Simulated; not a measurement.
# The potential step between two gates: graphene 3 layers, ABC

Two oppositely charged gates put a neutral stack in a displacement field D. The voltage between them is D/ε₀ times an electrical distance, shorter than the real one because the stack screens.

Set-up. Plane waves with PAW datasets (the program's set soft_2), PBE-D3(BJ); isolated slab, charged sheets 4.5 Å from the outer atoms behind model barriers, atoms held. Voltages count from the uncharged case.

```tsv
run	D/ε₀ (V/nm)	step in an electron's potential, upper less lower gate (eV)
run 1	−3.619	−2.988
run 2	−1.810	−1.492
run 3	0.000	0.000
run 4	1.810	1.492
run 5	3.619	2.988
run 6	5.428	?
```

Q: Estimate the withheld value from the rows shown.

A least-squares line through the 5 rows shown has slope 0.8254 and intercept 0.0000; no row lies more than 0.002 eV off it. The size of the slope, 0.825 nm, is the electrical distance; the sheets are 1.578 nm apart, and screening reaches beyond the outer atoms. At 5.428 it gives 0.8254 × 5.428 + 0.0000 = 4.480 eV, beyond the rows fitted. Rounding and scatter of the rows alone allow about ±0.003 eV there.

The run itself gives 4.451 eV: a miss of −0.029 eV, or 0.7 % of the value. Screening stays linear to within 1 % over this range.

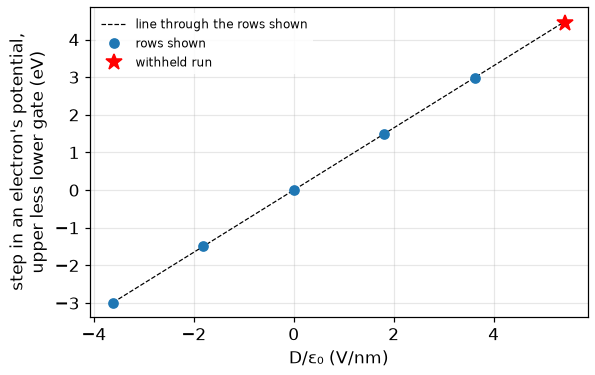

The fit and the withheld run.

Caveats: The gates are model sheets, not atoms.

Measured cost of this study's runs, whether or not they are used above (PBE-D3(BJ), C, 6 atoms, cutoff 420 eV), all on 4 threads of Arm Neoverse V1, shared host:

| run | k-mesh | runs | wall time |
| --- | --- | --- | --- |
| cell relaxation | 18×18×1 | 1 | 11 s |
| SCF, bands and DOS | 66×66×1 | 3 | 68 to 88 s each |
| SCF and bands | 66×66×1 | 3 | 85 to 89 s each |

[Logs are printed without paths, hosts, clocks, repeated set-up lines and the standing remarks that a program may print on its own settings, such as how far it seeks lower states.]
